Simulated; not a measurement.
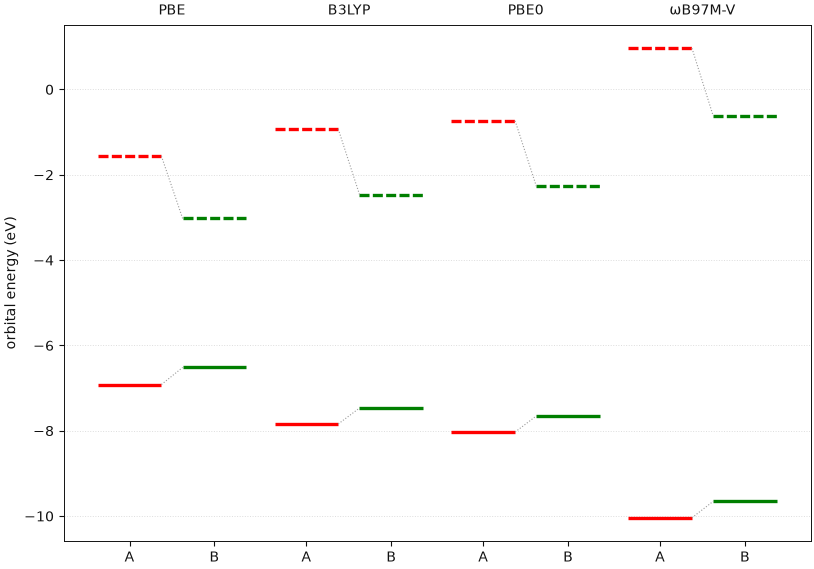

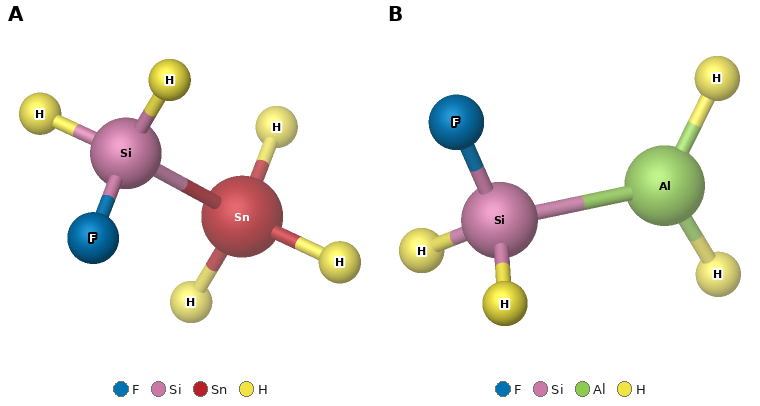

One change: A, SnSiH₅F (SMILES F[SiH2][SnH3]), becomes B, AlSiH₄F (SMILES F[SiH2][AlH2]). SnH₃ on Si is replaced by AlH₂. HOMO (solid) and LUMO (dashed) computed in def2-TZVPP at PBE0-D4/def2-TZVP geometries, both minima by their frequencies, gas phase. Empty levels above zero depend strongly on the basis.

Question: What does the change do to HOMO and LUMO?

Answer: PBE: the HOMO rises by 0.40 eV, the LUMO falls by 1.46 eV, and the separation goes from 5.36 to 3.49 eV. B3LYP: the HOMO rises by 0.37 eV, the LUMO falls by 1.53 eV, and the separation goes from 6.91 to 5.01 eV. PBE0: the HOMO rises by 0.38 eV, the LUMO falls by 1.53 eV, and the separation goes from 7.29 to 5.38 eV. ωB97M-V: the HOMO rises by 0.38 eV, the LUMO falls by 1.59 eV, and the separation goes from 11.00 to 9.03 eV.

Question: Do the functionals agree on the effect?

Answer: They agree on the direction for both levels; the HOMO shift lies between 0.37 and 0.40 eV and the LUMO shift between −1.59 and −1.46 eV, while the separations themselves differ by up to 5.6 eV between functionals.

Known limits of this run: core potentials past krypton; spin-orbit coupling is left out, and with Sn it can shift these values.
